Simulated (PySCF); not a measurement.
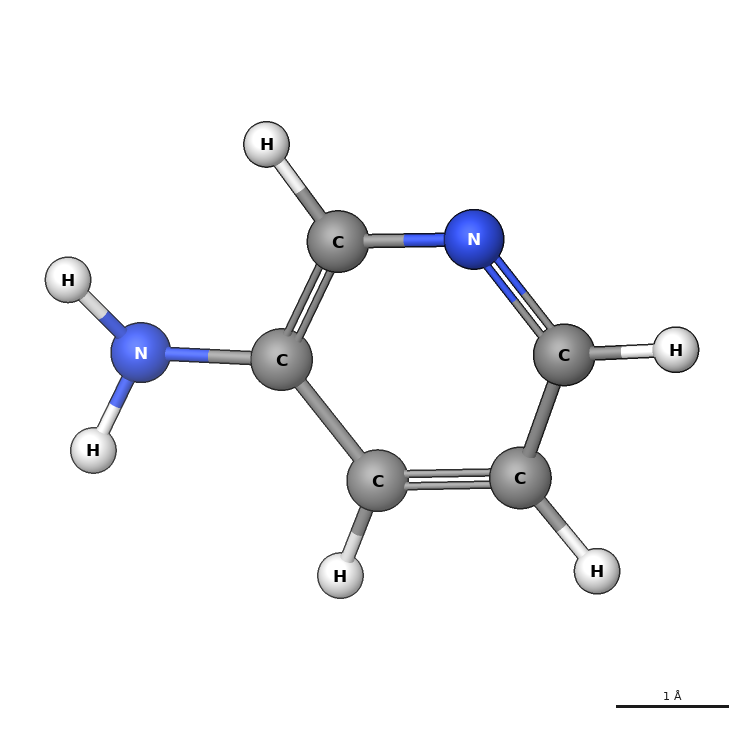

Rendered structure (ball-and-stick style). Multiple sticks mark multiple bonds (one Kekulé form).

Describe the molecule.

The molecule is C5H6N2. Its SMILES string is `Nc1cccnc1`. Independent rings (smallest set): 1 of 6 members, 1 of them aromatic. This geometry has C1 symmetry. Coordination, clear cases only: 5 C trigonal planar; 1 N bent.

More results for the same structure follow; atom numbers are the same in all pictures, views and colours differ. The computed structure is the end point of a PBE0-D3(BJ)/def2-SVP optimisation. No frequency run is at hand to confirm it as a minimum.

## Electronic properties

No frequency run is at hand to confirm it as a minimum. Method: PBE0/pcSseg-1, gas phase (PySCF 2.14.0).

Predict the main results.

- dipole moment: 3.46 D
- HOMO energy (Kohn–Sham orbital): −6.23 eV
- LUMO energy (Kohn–Sham orbital): −0.55 eV
- HOMO–LUMO gap: 5.68 eV

## Quadrupole coupling

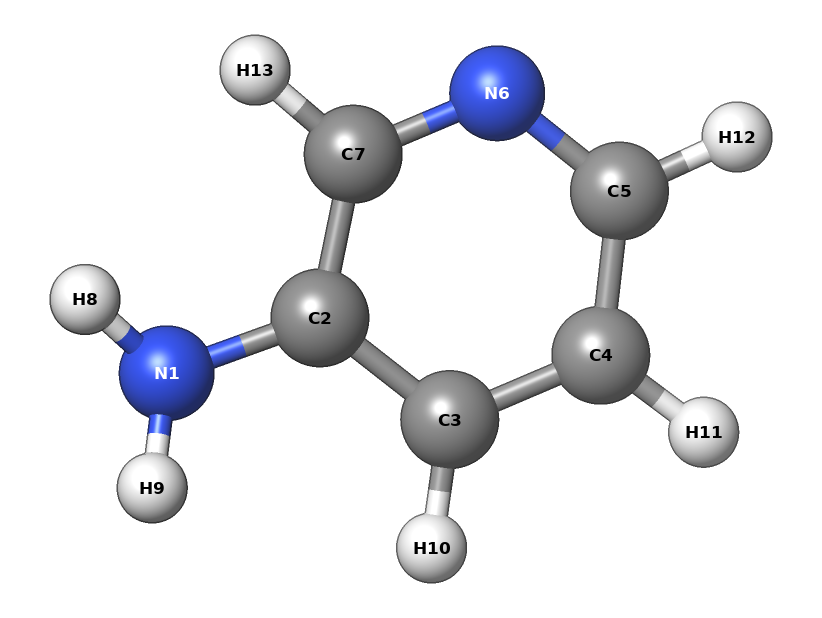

No frequency run is at hand to confirm it as a minimum. Electric field gradients from the ground-state density, B3LYP/pcJ-1 (PySCF 2.14.0), non-relativistic apart from any core potentials.

Give the largest field-gradient component, the quadrupole coupling constant and the asymmetry for 14N at N1 (Q = 20.44 mb), 14N at N6 (Q = 20.44 mb).

```csv
atom,V_zz (a.u.),e²qQ/h (MHz),η
N1,−1.145,−5.50,0.08
N6,−1.169,−5.61,0.40
```

## Spin–spin coupling

No frequency run is at hand to confirm it as a minimum. Method: B3LYP/pcJ-1 indirect spin-spin coupling, non-relativistic, gas phase (PySCF 2.14.0). Isotopes: 13C, 1H, 15N.

Give the spin–spin coupling constants of these pairs, with the number of bonds between them: N1/H8, N1/C2, N6/C7, N1/C3, C4/N6, N6/H12, N1/H13, N1/H10.

```csv
pair,bonds apart,J (Hz)
"N1, H8",1,−87.0
"N1, C2",1,−14.8
"N6, C7",1,−1.7
"N1, C3",2,−3.2
"C4, N6",2,2.4
"N6, H12",2,−13.0
"N1, H13",3,−1.2
"N1, H10",3,−2.1
```

Wall-clock times with 13 atoms in the input: PBE0/pcSseg-1 NMR shielding, 16 s; B3LYP/pcJ-1 indirect spin-spin coupling, 29 s; PBE0-D3(BJ)/def2-SVP geometry optimisation, 63 s. They ran on one thread (processor not recorded). This isn't a like-for-like benchmark.
